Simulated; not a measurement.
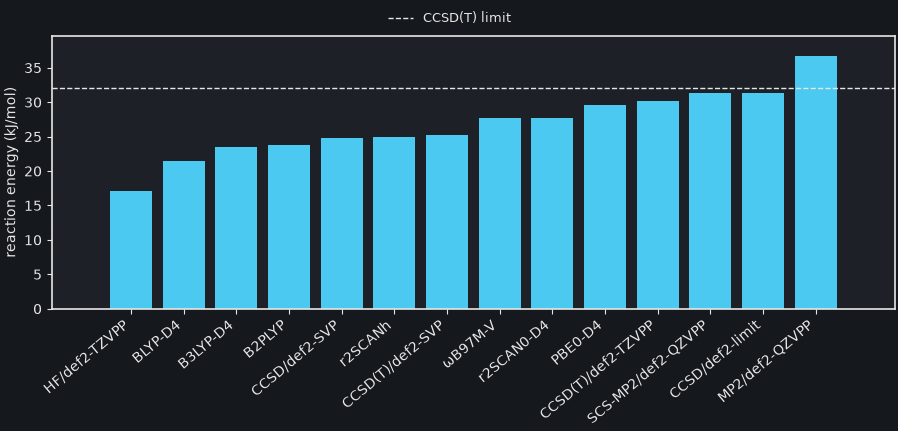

Electronic reaction energy of C₄H₉Br (CCCCBr) + CH₃FO (OCF) → C₃H₇FO (CCOCF) + C₂H₅Br (CCBr) (SMILES in brackets) at several levels (functionals in def2-TZVPP unless a basis is named), isolated molecules at PBE0-D4 triple-zeta geometries, minima by their frequencies, no zero-point or thermal terms. The line is frozen-core CCSD(T) at the basis limit (MP2 extrapolated from triple and quadruple zeta, plus CCSD(T) less MP2 in a smaller set). B2PLYP holds a correlation term that converges slowly with the basis, so part of the distance to the limit is basis error. No dispersion term is added to B2PLYP and r2SCANh. The distance of CCSD/def2-SVP, CCSD(T)/def2-SVP, CCSD(T)/def2-TZVPP, SCS-MP2/def2-QZVPP and MP2/def2-QZVPP to the limit includes basis error.

What range do the values span, the line included?

Answer. From 17.1 kJ/mol (HF/def2-TZVPP) to 36.7 kJ/mol (MP2/def2-QZVPP).

Give the values.

Answer.
```csv
level,kJ/mol,less CCSD(T) limit
HF/def2-TZVPP,17.1,−15.1
BLYP-D4,21.5,−10.7
B3LYP-D4,23.4,−8.7
B2PLYP,23.8,−8.3
CCSD/def2-SVP,24.9,−7.3
r2SCANh,24.9,−7.2
CCSD(T)/def2-SVP,25.2,−6.9
ωB97M-V,27.7,−4.5
r2SCAN0-D4,27.7,−4.4
PBE0-D4,29.6,−2.5
CCSD(T)/def2-TZVPP,30.1,−2.0
SCS-MP2/def2-QZVPP,31.4,−0.7
CCSD/def2-limit,31.4,−0.7
MP2/def2-QZVPP,36.7,4.5
CCSD(T) limit,32.1,0.0
```

Caveats: no scalar relativity up to krypton; outer-core shells are correlated without core-valence functions, which makes the correlated values less sure; one conformer of each flexible molecule.
